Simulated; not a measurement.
# ZrSb2S4: a trial structure relaxed

Aim: relax ZrSb2S4 from this start, YTi2Ga4 type (I4/mmm, No. 139), and see where it ends.

Program: an electronic-structure code. Level of theory: DFT PBE, scalar-relativistic, plane waves, PAW. These are calculated values, not measurements.

1 further run of the same task is left out (for a known fault of the program).

### Step 1. The starting structure

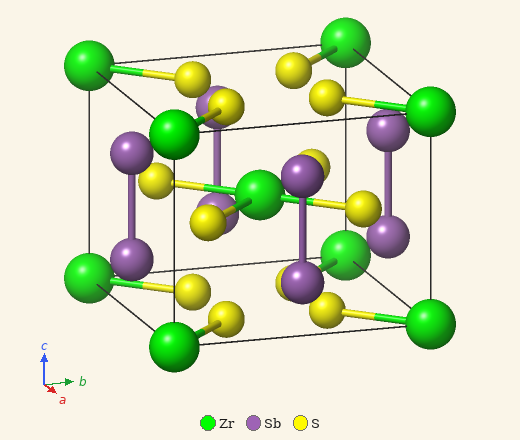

Start, viewed slightly off an axis; zirconium green, antimony purple, sulfur yellow. Atoms on the faces are drawn again on the opposite ones. The cell drawn here is the conventional one.

Coordinates:

```
Zr Sb S
1.0
    -3.60413    3.60413    2.94473
     3.60413   -3.60413    2.94473
     3.60413    3.60413   -2.94473
Zr Sb S
1 2 4
Direct
  0.00000 0.00000 0.00000
  0.75000 0.25000 0.50000
  0.25000 0.75000 0.50000
  0.30300 0.30300 0.60600
  0.30300 0.69700 0.00000
  0.69700 0.69700 0.39400
  0.69700 0.30300 0.00000
```

### Step 2. Probe: one point at the start

The input, input.yaml:

```yaml
crystal:
  lattice:
    - [-3.6041264648, 3.6041264648, 2.9447302641]
    - [3.6041264648, -3.6041264648, 2.9447302641]
    - [3.6041264648, 3.6041264648, -2.9447302641]
  atoms:
    - { symbol: Zr, position: [0.0, 0.0, 0.0] }
    - { symbol: Sb, position: [0.75, 0.25, 0.5] }
    - { symbol: Sb, position: [0.25, 0.75, 0.5] }
    - { symbol: S, position: [0.303, 0.303, 0.606] }
    - { symbol: S, position: [0.303, 0.697, 0.0] }
    - { symbol: S, position: [0.697, 0.697, 0.394] }
    - { symbol: S, position: [0.697, 0.303, 0.0] }
basis:
  ecutwfc: 420
kpoints:
  mp_grid: { grid: [4, 4, 4] }
hamiltonian:
  xc: pbe
scf:
  occupations: { method: gaussian, width: 0.1 }
  lower_state_search: "off"
output:
  forces: true
  stress: true
  eigenvalues: true
```

On the command line:

```console
$ dft run input.yaml --threads 1 --pin off --max-ram 2560MiB --backend cpu --events-out ev --progress --plain --runs-dir out
```

The program printed, shortened:

```text
[...]
SCF converged after 7 iterations
Free energy (F): -20758.498739 eV
[...]
E sigma→0 (E₀):  -20758.468343 eV
Entropy (-TS):   -0.060792 eV (-8.685 meV/atom)
Fermi energy:    10.081206 eV
[...]
--- Forces (eV/Å), atoms counted from 1 ---
  atom   1  Zr    -0.00000000     0.00000000    -0.00000000
  atom   2  Sb     0.00000000     0.00000000     0.00000000
  atom   3  Sb    -0.00000000    -0.00000000     0.00000000
  atom   4  S     -0.95216532    -0.95216532     0.00000000
  atom   5  S      0.95216532    -0.95216532     0.00000000
  atom   6  S      0.95216532     0.95216532     0.00000000
  atom   7  S     -0.95216532     0.95216532     0.00000000
[...]
--- Stress (GPa, compression-positive) ---
       -5.991105       0.000000       0.000000
        0.000000      -5.991105      -0.000000
        0.000000       0.000000       2.324380
  P = ⅓ Tr σ = -3.2193 GPa (-32.193 kbar)
--- Band table (eV; the first three rows and the last of 13) ---
[...]
```

Wall time 6.6 s (1 thread of Arm Neoverse V1, shared host); peak memory 0.41 GiB.

From the probe: pressure -3.2 GPa, largest force 1.35 eV/Å, gap on this mesh none (metal). With stress or forces this large, a rough relaxation on a coarse mesh goes ahead of the careful one.

### Step 3. Coarse relaxation

Changes to input.yaml since step 2:

```diff
@@ -26 +26,6 @@
   eigenvalues: true
+relax:
+  adjacent_minimum: "off"
+  f_tol: 0.04
+  max_steps: 70
+  cell: { stress_tol: 0.4 }
```

On the command line:

```console
$ dft run input.yaml --threads 1 --pin off --max-ram 2560MiB --backend cpu --events-out ev --progress --plain --runs-dir out
```

The program printed:

```text
Warning: RAYON_NUM_THREADS=1 ignored (pool sized by the plan → 1); use --threads N
Engine: dft, aarch64-unknown-linux-gnu
Pseudopotentials: kind: paw
Pseudopotential: Zr, paw, valence charge 12, recommended cutoff 420 eV (normal), Zr.paw
Pseudopotential: Sb, paw, valence charge 15, recommended cutoff 420 eV (normal), Sb.paw
Pseudopotential: S, paw, valence charge 6, recommended cutoff 420 eV (normal), S.paw
Functional definition: PBE
  parameter kappa = 0.804
  parameter beta = 0.06672455060314922
  exchange = pbe_x(kappa = kappa, mu = beta*pi^2/3)
  correlation = pbe_c(beta = beta)
Crystal: 7 atoms, lattice volume = 153.005 Å³
Basis set: ecut = 420 eV, 2929 PW (Γ), exchange–correlation on 80×80×80 points (8 copies of the dense FFT grid, shifted against one another)
Bands: 40, of which v1, the nominal top of the filled ones, is band 33 counted from 1 (32 counted from 0)
Symmetry: 16 space group operations
Space group: I4/mmm (ITA 139), of the structure as read, at distance tolerance 5.3e-5 Å
k-points: 13 of 64
Non-local potential: Zr, projectors of the file, l = 0: 3, l = 1: 2, l = 2: 2, l = 3: 2
Non-local potential: Sb, projectors of the file, l = 0: 2, l = 1: 2, l = 2: 2, l = 3: 2
Non-local potential: S, projectors of the file, l = 0: 2, l = 1: 2, l = 2: 2
PAW form: soft (Blöchl's): semilocal exchange-correlation on the pseudo side does not see the compensation charge
PAW one-centre angular grid: Zr, 590 points (default); XC on 64 Gauss nodes
PAW one-centre angular grid: Sb, 590 points (default); XC on 64 Gauss nodes
PAW one-centre angular grid: S, 110 points (default); XC on 64 Gauss nodes
Initial density: superposition of atomic densities (neutral atoms: chi_scale 0, normalization atom), corrected by the library's trained network
Initial wavefunctions: pseudopotential atomic-orbital guess
Functional: x = pbe(κ = 0.804, μ = 0.2195149727645171), c = pbe(β = 0.06672455060314922)
SCF iter   1: F=—  HF=-20758.502848 eV  |F-HF|=—  |Δ(HF+E_count)|=         —  Δρ=3.72e-3  dr2=5.22e-2  ethr=1.77e-3  ⟨swp⟩=5.7  Hψ=2033  notcnv=0
preconditioner: auto → Kerker (q_TF=auto, 2.372 Å⁻¹)  [metal: Δε(μ)=0.006 eV  Ē_g=6.749 eV  σ=0.100 eV  W_gap=0.03  n_scr=34 (ndim 8)  ℏωp=18.5 eV  f_vac=0.000  D(μ)=11.69/eV (n_scr^D=126)]
SCF iter   2: F=—  HF=-20758.499418 eV  |F-HF|=—  |Δ(HF+E_count)|=   3.43e-3  Δρ=2.08e-3  dr2=1.62e-2  ethr=7.91e-5  ⟨swp⟩=1.0  Hψ=624  notcnv=0
SCF iter   3: F=—  HF=-20758.498857 eV  |F-HF|=—  |Δ(HF+E_count)|=   5.62e-4  Δρ=5.09e-4  dr2=2.37e-4  ethr=2.45e-5  ⟨swp⟩=2.5  Hψ=761  notcnv=0
SCF iter   4: F=—  HF=-20758.498749 eV  |F-HF|=—  |Δ(HF+E_count)|=   1.08e-4  Δρ=2.07e-4  dr2=6.03e-5  ethr=3.59e-7  ⟨swp⟩=2.0  Hψ=866  notcnv=0
SCF iter   5: F=—  HF=-20758.498740 eV  |F-HF|=—  |Δ(HF+E_count)|=   8.86e-6  Δρ=5.76e-5  dr2=5.66e-6  ethr=9.13e-8  ⟨swp⟩=2.0  Hψ=893  notcnv=0
SCF iter   6: F=—  HF=-20758.498739 eV  |F-HF|=—  |Δ(HF+E_count)|=   1.06e-6  Δρ=1.61e-5  dr2=5.17e-7  ethr=8.58e-9  ⟨swp⟩=2.0  Hψ=879  notcnv=0
SCF iter   7: F=-20758.498739 eV  HF=-20758.498739 eV  |F-HF|=2.07e-8  |Δ(HF+E_count)|=   7.20e-8  Δρ=4.45e-6  dr2=3.61e-8  ethr=1.52e-10  ⟨swp⟩=8.0  Hψ=2356  notcnv=0
SCF 1 converged in 7 iterations: F = -20758.498739 eV  dr2 = 3.61e-8
relax step   1: F+E_penalty+E_count = -20758.49873911 eV  Δ(F+E_penalty+E_count) = +0.000e0 eV  max|allowed force component| = 9.522e-1 eV/Å  Δτ_max = 0.0000 Å  P = -3.219 GPa  Ω = 153.005 Å³  (7 SCF iters, dr2 threshold 1.00e-7 eV, accepted)
Crystal: 7 atoms, lattice volume = 144.643 Å³
Basis set: ecut = 420 eV, 2815 PW (Γ), exchange–correlation on 80×80×80 points (8 copies of the dense FFT grid, shifted against one another)
Initial density: handed on by an earlier stage of this run
Initial wavefunctions: those handed on with the density
iter 1 solved again at ethr=9.46e-4 eV; its pass at ethr=3.10e-3 eV (dr2=6.24e-1 eV) is discarded
SCF iter   1: F=—  HF=-20760.397889 eV  |F-HF|=—  |Δ(HF+E_count)|=         —  Δρ=1.31e-2  dr2=6.35e-1  ethr=9.46e-4  ⟨swp⟩=1.0  Hψ=2733  notcnv=0
preconditioner: auto → Kerker (q_TF=auto, 2.394 Å⁻¹)  [metal: Δε(μ)=0.026 eV  Ē_g=7.133 eV  σ=0.100 eV  W_gap=0.15  n_scr=34 (ndim 8)  ℏωp=19.0 eV  f_vac=0.000  D(μ)=7.20/eV (n_scr^D=70)]
SCF iter   2: F=—  HF=-20760.338861 eV  |F-HF|=—  |Δ(HF+E_count)|=   5.90e-2  Δρ=7.99e-3  dr2=2.12e-1  ethr=9.46e-4  ⟨swp⟩=1.0  Hψ=520  notcnv=0
SCF iter   3: F=—  HF=-20760.308110 eV  |F-HF|=—  |Δ(HF+E_count)|=   3.08e-2  Δρ=1.31e-3  dr2=3.98e-3  ethr=3.22e-4  ⟨swp⟩=2.3  Hψ=687  notcnv=0
SCF iter   4: F=—  HF=-20760.308526 eV  |F-HF|=—  |Δ(HF+E_count)|=   4.16e-4  Δρ=3.94e-4  dr2=5.04e-4  ethr=6.02e-6  ⟨swp⟩=2.2  Hψ=721  notcnv=0
SCF iter   5: F=—  HF=-20760.308554 eV  |F-HF|=—  |Δ(HF+E_count)|=   2.74e-5  Δρ=1.31e-4  dr2=6.50e-5  ethr=7.63e-7  ⟨swp⟩=2.2  Hψ=680  notcnv=0
SCF iter   6: F=—  HF=-20760.308564 eV  |F-HF|=—  |Δ(HF+E_count)|=   9.96e-6  Δρ=4.08e-5  dr2=4.26e-6  ethr=9.86e-8  ⟨swp⟩=2.1  Hψ=784  notcnv=0
SCF iter   7: F=-20760.308564 eV  HF=-20760.308565 eV  |F-HF|=8.75e-8  |Δ(HF+E_count)|=   9.18e-7  Δρ=1.47e-5  dr2=4.97e-7  ethr=1.06e-9  ⟨swp⟩=8.2  Hψ=2467  notcnv=0
SCF 2 converged in 7 iterations: F = -20760.308564 eV  dr2 = 4.97e-7
relax step   2: F+E_penalty+E_count = -20760.30856450 eV  Δ(F+E_penalty+E_count) = -1.810e0 eV  max|allowed force component| = 1.090e0 eV/Å  Δτ_max = 0.1962 Å  P = +2.137 GPa  Ω = 144.643 Å³  energy of the carried Pulay correction = +1.116e-3 eV  (7 SCF iters, dr2 threshold 7.00e-7 eV, accepted)
Crystal: 7 atoms, lattice volume = 148.502 Å³
Basis set: ecut = 420 eV, 2911 PW (Γ), exchange–correlation on 80×80×80 points (8 copies of the dense FFT grid, shifted against one another)
iter 1 solved again at ethr=2.83e-4 eV; its pass at ethr=3.10e-3 eV (dr2=1.87e-1 eV) is discarded
SCF iter   1: F=—  HF=-20761.724561 eV  |F-HF|=—  |Δ(HF+E_count)|=         —  Δρ=8.37e-3  dr2=1.89e-1  ethr=2.83e-4  ⟨swp⟩=1.0  Hψ=3022  notcnv=0
preconditioner: auto → Kerker (q_TF=auto, 2.383 Å⁻¹)  [metal: Δε(μ)=0.024 eV  Ē_g=7.279 eV  σ=0.100 eV  W_gap=0.13  n_scr=42 (ndim 8)  ℏωp=18.8 eV  f_vac=0.004  D(μ)=6.29/eV (n_scr^D=54)]
SCF iter   2: F=—  HF=-20761.697944 eV  |F-HF|=—  |Δ(HF+E_count)|=   2.66e-2  Δρ=5.23e-3  dr2=7.37e-2  ethr=2.83e-4  ⟨swp⟩=1.0  Hψ=520  notcnv=0
SCF iter   3: F=—  HF=-20761.682105 eV  |F-HF|=—  |Δ(HF+E_count)|=   1.58e-2  Δρ=7.96e-4  dr2=1.51e-3  ethr=1.12e-4  ⟨swp⟩=2.0  Hψ=673  notcnv=0
SCF iter   4: F=—  HF=-20761.682377 eV  |F-HF|=—  |Δ(HF+E_count)|=   2.73e-4  Δρ=2.22e-4  dr2=1.55e-4  ethr=2.29e-6  ⟨swp⟩=2.1  Hψ=695  notcnv=0
SCF iter   5: F=—  HF=-20761.682413 eV  |F-HF|=—  |Δ(HF+E_count)|=   3.58e-5  Δρ=7.69e-5  dr2=2.04e-5  ethr=2.35e-7  ⟨swp⟩=2.0  Hψ=780  notcnv=0
SCF iter   6: F=—  HF=-20761.682420 eV  |F-HF|=—  |Δ(HF+E_count)|=   6.91e-6  Δρ=2.67e-5  dr2=2.58e-6  ethr=3.09e-8  ⟨swp⟩=2.0  Hψ=804  notcnv=0
SCF iter   7: F=-20761.682421 eV  HF=-20761.682421 eV  |F-HF|=9.59e-8  |Δ(HF+E_count)|=   5.22e-7  Δρ=1.10e-5  dr2=3.62e-7  ethr=1.06e-9  ⟨swp⟩=6.4  Hψ=2082  notcnv=0
the search or the solves at the SCF's close seem to have found levels that the self-consistency loop had missed (the run counts 1). By its estimate they hold under 1e-12 electrons; where the run keeps them, the occupations were computed again with them
SCF 3 converged in 7 iterations: F = -20761.682421 eV  dr2 = 3.62e-7
relax step   3: F+E_penalty+E_count = -20761.68242062 eV  Δ(F+E_penalty+E_count) = -1.374e0 eV  max|allowed force component| = 8.079e-1 eV/Å  Δτ_max = 0.1408 Å  P = +2.772 GPa  Ω = 148.502 Å³  energy of the carried Pulay correction = +5.935e-4 eV  (7 SCF iters, dr2 threshold 7.00e-7 eV, accepted)
[... 13 lines left out ...]
relax step   4: F+E_penalty+E_count = -20762.36228448 eV  Δ(F+E_penalty+E_count) = -6.799e-1 eV  max|allowed force component| = 3.459e-3 eV/Å  Δτ_max = 0.1264 Å  P = +4.203 GPa  Ω = 153.924 Å³  energy of the carried Pulay correction = -1.189e-4 eV  (7 SCF iters, dr2 threshold 7.00e-7 eV, accepted)
[... 12 lines left out ...]
relax step   5: F+E_penalty+E_count = -20762.54116763 eV  Δ(F+E_penalty+E_count) = -1.789e-1 eV  max|allowed force component| = 1.839e-1 eV/Å  Δτ_max = 0.0180 Å  P = -0.955 GPa  Ω = 166.940 Å³  energy of the carried Pulay correction = -1.731e-3 eV  (7 SCF iters, dr2 threshold 7.00e-7 eV, accepted)
[... 11 lines left out ...]
relax step   6: F+E_penalty+E_count = -20762.56706240 eV  Δ(F+E_penalty+E_count) = -2.589e-2 eV  max|allowed force component| = 2.386e-2 eV/Å  Δτ_max = 0.0053 Å  P = +0.075 GPa  Ω = 166.118 Å³  energy of the carried Pulay correction = -1.633e-3 eV  (6 SCF iters, dr2 threshold 7.00e-7 eV, accepted)
[... 11 lines left out ...]
relax step   7: F+E_penalty+E_count = -20762.58737631 eV  Δ(F+E_penalty+E_count) = -2.031e-2 eV  max|allowed force component| = 2.400e-2 eV/Å  Δτ_max = 0.0000 Å  P = +0.286 GPa  Ω = 166.118 Å³  stress off target by 6.42e-1 GPa  SCF on the basis re-selected at this cell (its energy is not comparable with the rows above)  (6 SCF iters)
[... 12 lines left out ...]
relax step   8: F+E_penalty+E_count = -20762.59070672 eV  Δ(F+E_penalty+E_count) = -3.330e-3 eV  max|allowed force component| = 1.221e-3 eV/Å  Δτ_max = 0.0060 Å  P = -0.059 GPa  Ω = 167.217 Å³  energy of the carried Pulay correction = -1.219e-4 eV  (6 SCF iters, dr2 threshold 7.00e-7 eV, accepted)
iter 1 solved again at ethr=8.67e-8 eV; its pass at ethr=3.10e-3 eV (dr2=5.72e-5 eV) is discarded
SCF iter   1: F=—  HF=-20762.590771 eV  |F-HF|=—  |Δ(HF+E_count)|=         —  Δρ=1.10e-5  dr2=8.63e-8  ethr=8.67e-8  ⟨swp⟩=3.2  Hψ=3653  notcnv=0
preconditioner: auto → LDOS  [metal: Δε(μ)=0.097 eV  Ē_g=7.047 eV  σ=0.100 eV  W_gap=0.43  n_scr=42 (ndim 8)  ℏωp=17.7 eV  f_vac=0.023  D(μ)=5.58/eV (n_scr^D=42)  β→1.0]
SCF iter   2: F=—  HF=-20762.590820 eV  |F-HF|=—  |Δ(HF+E_count)|=   4.94e-5  Δρ=3.25e-6  dr2=4.67e-8  ethr=1.31e-10  ⟨swp⟩=2.0  Hψ=957  notcnv=0
SCF iter   3: F=—  HF=-20762.590820 eV  |F-HF|=—  |Δ(HF+E_count)|=  6.22e-10  Δρ=1.12e-6  dr2=5.62e-9  ethr=7.08e-11  ⟨swp⟩=2.2  Hψ=709  notcnv=0
SCF iter   4: F=-20762.590820 eV  HF=-20762.590820 eV  |F-HF|=9.79e-10  |Δ(HF+E_count)|=  4.73e-11  Δρ=6.26e-7  dr2=1.81e-9  ethr=6.79e-12  ⟨swp⟩=5.3  Hψ=1884  notcnv=0
SCF 9 converged in 4 iterations: F = -20762.590820 eV  dr2 = 1.81e-9
relax step   9: F+E_penalty+E_count = -20762.59081996 eV  Δ(F+E_penalty+E_count) = -1.132e-4 eV  max|allowed force component| = 1.218e-3 eV/Å  Δτ_max = 0.0000 Å  P = -0.060 GPa  Ω = 167.217 Å³  stress off target by 8.28e-2 GPa  SCF on the basis re-selected at this cell (its energy is not comparable with the rows above)  (4 SCF iters)
basis re-selected at this cell: Δ(F+E_penalty+E_count) = -1.132e-4 eV, ΔP = -0.001 GPa vs the last step (what re-selecting the basis moved, of the pressure what is left beyond the Pulay correction that the steps carried, after the strain that the cell walked since its last selection, with what the two solves' SCF thresholds leave and, on support functions, any second-order correction that the steps lacked; it is no measure of the basis error at this ecutwfc). This SCF's stress stands 8.28e-2 GPa from its target on what of the cell is left free (relax.cell.stress_tol is 4.00e-1 GPa) and its largest allowed force component is 1.22e-3 eV/Å (relax.f_tol is 4.00e-2 eV/Å): within both
SCF converged after 4 iterations
Free energy (F): -20762.590820 eV
Harris-Foulkes:  -20762.590820 eV  (|F-HF|=9.79e-10)
Internal energy: -20762.562926 eV  (E = F + TS)
E sigma→0 (E₀):  -20762.576873 eV
Entropy (-TS):   -0.027893 eV (-3.985 meV/atom)
Fermi energy:    8.703075 eV
--- Per-component energies (eV) ---
  E_band       = -513.059375
  E_kinetic    = 1167.099802
  E_local      = -4788.813747  (includes V_loc(G=0)·N_el)
  E_nonlocal   = 915.077866
  E_hartree    = 2002.318883
  E_xc         = -825.102115
  E_vxc        = -730.349866  (∫ρ·V_xc dr)
  E_paw        = -14501.061993  (= ΣΔE_a)
  E_vpaw       = -1080.711005  (= ΣTr[D̂ρ^β])
  E_aug_tail   = 0.000027  (compensation charges beyond the density's cutoff)
  E_ewald      = -4732.081650
  E_smearing   = -0.027893  (= −TS)
  E_closure    = 0.000000  (closes the sum)
  Σ components = -20762.590820   (vs F -20762.590820, Δ=0.00e0)
--- Forces (eV/Å), atoms counted from 1 ---
  atom   1  Zr    -0.00000000     0.00000000     0.00000000
  atom   2  Sb    -0.00000000     0.00000000     0.00000000
  atom   3  Sb     0.00000000     0.00000000     0.00000000
  atom   4  S     -0.00121843    -0.00121843     0.00000000
  atom   5  S      0.00121843    -0.00121843     0.00000000
  atom   6  S      0.00121843     0.00121843     0.00000000
  atom   7  S     -0.00121843     0.00121843     0.00000000
  max |Σ_I F_I| component: 6.07e-18 eV/Å
--- Stress (GPa, compression-positive) ---
       -0.082781       0.000000       0.000000
        0.000000      -0.082781       0.000000
        0.000000      -0.000000      -0.014747
  P = ⅓ Tr σ = -0.0601 GPa (-0.601 kbar)
--- Band table (eV; the first three rows and the last of 13) ---
  k-point 0: bands = ["-41.4562", "-21.2458", "-21.2172", "-21.2172", "-21.2031", "-21.2031", "-21.2027", "-21.2022", "-21.2016", "-21.1962", "-21.1927", "-19.6332", "-19.4382", "-19.4382", "-5.6063", "-3.7403", "-3.4563", "-3.4563", "-0.0864", "0.6622", "1.9537", "3.2707", "3.2707", "3.3333", "3.3333", "4.2796", "5.8792", "6.2456", "6.9787", "6.9787", "7.6826", "7.8172", "8.8964", "8.9879", "9.9737", "9.9737", "10.5301", "11.9119", "12.0786", "12.0786"]
  k-point 1: bands = ["-41.4562", "-21.2457", "-21.2171", "-21.2167", "-21.2033", "-21.2031", "-21.2028", "-21.2024", "-21.2014", "-21.1957", "-21.1931", "-19.6334", "-19.4389", "-19.4383", "-5.3173", "-3.9547", "-3.5803", "-3.5575", "-0.3486", "-0.0309", "2.5984", "3.3313", "3.4340", "4.2074", "4.2251", "4.7648", "5.9036", "6.3478", "6.3511", "6.8445", "6.9152", "7.5251", "9.0470", "9.4532", "9.4541", "9.6494", "10.4126", "11.0280", "11.2912", "11.5715"]
  k-point 2: bands = ["-41.4562", "-21.2456", "-21.2170", "-21.2162", "-21.2034", "-21.2031", "-21.2029", "-21.2026", "-21.2012", "-21.1952", "-21.1935", "-19.6336", "-19.4397", "-19.4383", "-4.7022", "-4.4467", "-3.7974", "-3.6507", "-0.5540", "-0.3967", "3.3990", "3.4736", "3.7902", "4.1901", "5.3521", "5.4870", "5.7045", "5.9561", "6.3843", "6.5527", "7.3618", "7.5172", "7.7942", "8.3503", "9.3653", "9.9744", "10.1281", "10.2558", "10.6448", "11.4751"]
  k-point 12: bands = ["-41.4562", "-21.2454", "-21.2163", "-21.2163", "-21.2034", "-21.2034", "-21.2032", "-21.2026", "-21.2011", "-21.1942", "-21.1942", "-19.6338", "-19.4393", "-19.4393", "-4.4634", "-4.1144", "-4.1144", "-3.3174", "-2.1732", "-0.8951", "3.6014", "5.0997", "5.0997", "5.2990", "5.6723", "6.5001", "6.5935", "6.5935", "6.6244", "7.0250", "7.3094", "7.5307", "7.5307", "7.5560", "7.5560", "8.5076", "8.5076", "9.1089", "10.0284", "10.1840"]
--- Relaxed structure (7 steps of the walk, 7 accepted, 2 SCFs on fresh bases) ---
  F+E_penalty+E_count = -20762.59081996 eV   max|allowed force component| = 1.218e-3 eV/Å   (the final SCF, on the basis selected at the relaxed cell)
  cell:  # Å, volume = 167.2169 Å³
    - [-3.444591767310492, 3.444591767310492, 3.5232597070859444]
    - [3.444591767310492, -3.444591767310492, 3.5232597070859444]
    - [3.444591767310492, 3.444591767310492, -3.5232597070859444]
  atoms:
    - { symbol: Zr, position: [2.5784781886012026e-20, 1.005606493554468e-18, 1.0313912754404801e-18] }
    - { symbol: Sb, position: [0.75, 0.24999999999999997, 0.5] }
    - { symbol: Sb, position: [0.24999999999999997, 0.75, 0.5] }
    - { symbol: S, position: [0.25585091269306276, 0.25585091269306276, 0.5117018253861255] }
    - { symbol: S, position: [0.25585091269306265, 0.7441490873069372, 0.0] }
    - { symbol: S, position: [0.7441490873069372, 0.7441490873069372, 0.4882981746138745] }
    - { symbol: S, position: [0.7441490873069372, 0.25585091269306265, 0.0] }
```

It took 59 s on 1 thread of Arm Neoverse V1, shared host; peak memory 0.46 GiB.

The steps of the relaxation:

```
step  energy from step 1 (eV/cell)  largest force component (eV/Å)  pressure (GPa)  volume (Å³)
   1                        0.0000                          0.9522           -3.22       153.00
   2                       -1.8098                          1.0896            2.14       144.64
   3                       -3.1837                          0.8079            2.77       148.50
   4                       -3.8635                          0.0035            4.20       153.92
   5                       -4.0424                          0.1839           -0.95       166.94
   6                       -4.0683                          0.0239            0.08       166.12
   7                       -4.0886                          0.0240            0.29       166.12
   8                       -4.0920                          0.0012           -0.06       167.22
   9                       -4.0921                          0.0012           -0.06       167.22
```

Step 1 is the start. Steps 7, 9 each repeat the geometry before them on a plane-wave basis chosen anew, so the energy can jump there without any move.

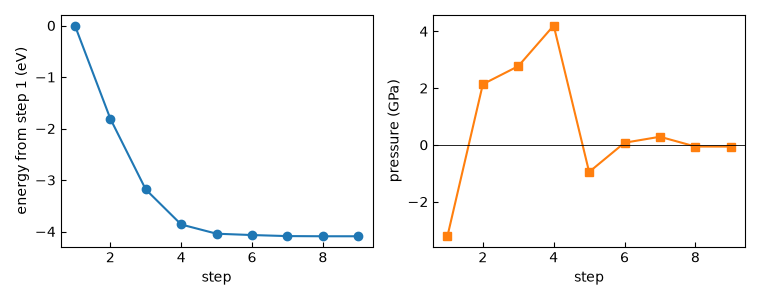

Energy and pressure along the relaxation.

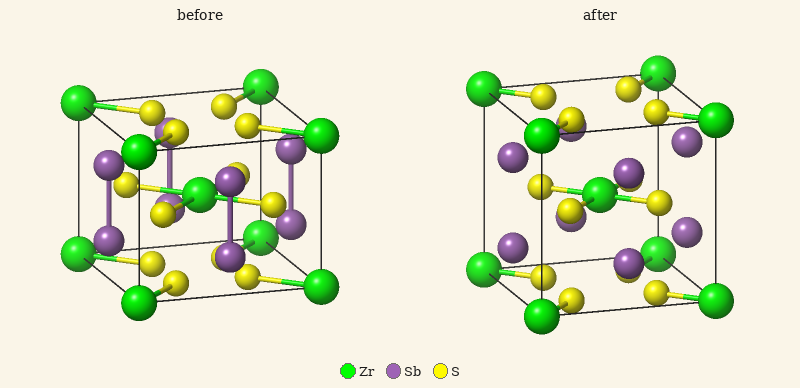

Before and after, at one scale.

Lengths and angles in the start's conventional setting:

|  | before | after | change |
| --- | --- | --- | --- |
| a (Å) | 7.208 | 6.889 | -4.4 % |
| b (Å) | 7.208 | 6.889 | -4.4 % |
| c (Å) | 5.889 | 7.047 | +19.6 % |
| volume (Å³/atom) | 21.86 | 23.89 | +9.3 % |
| shortest distance (Å) | 2.840 | 2.493 | -12.2 % |
| space group (0.01 Å) | I4/mmm | I4/mmm | same |

The run keeps the 16 symmetry operations of the start, so it could not have lowered the symmetry.

(Part 1 of 2 ends here.)
